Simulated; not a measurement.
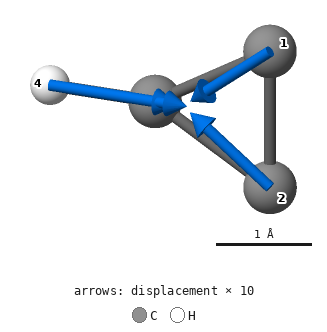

A relaxation of C3H (multiplicity 2). The starting structure is drawn; blue arrows show the displacements, 10 times their true length. The two geometries are superimposed by the best rigid fit.

Style: ball-and-stick. Shown at a tilt.

These are results of UKS PBE-D4/def2-SVP, not measurements.

Input file:
```yaml
crystal:
  periodic: [false, false, false]
  atoms:
    - {symbol: C, position_ang: [1.077716, -0.329978, 0.494350]}
    - {symbol: C, position_ang: [-0.289327, -0.264990, 1.166914]}
    - {symbol: C, position_ang: [-0.147112, 0.110961, -0.309770]}
    - {symbol: H, position_ang: [-0.641277, 0.484007, -1.351494]}
basis:
  gaussian: {orbitals: def2-SVP}
magnetization: {spin_polarized: true, initial_magnetization: 1}
hamiltonian: {xc: pbe, dispersion: d4}
relax: {f_tol: 0.03, max_steps: 250}
```

Run as
```bash
dft run in.yaml --threads 2 --pin off --events-out ev --progress --plain --max-ram 4352MiB
```

Describe the change and its energy.

The largest move after the best rigid fit is that of H4, 0.15 Å. Largest moves by element: H 0.15 Å, C 0.12 Å. Near-neighbour distances that change, for instance: C1–C3 1.530 → 1.383 Å, C1–C2 1.525 → 1.384 Å, C3–H4 1.212 → 1.101 Å. The energy falls by 25.6 kcal/mol in 4 geometry steps. Largest force component: 6.2 eV/Å at the start, 0.02 eV/Å at the end.

Timing: the run behind this (4 atoms in its input) took 3.9 s of wall time on 2 threads of Arm Neoverse V2. The host was shared with other jobs. The program was a development build.
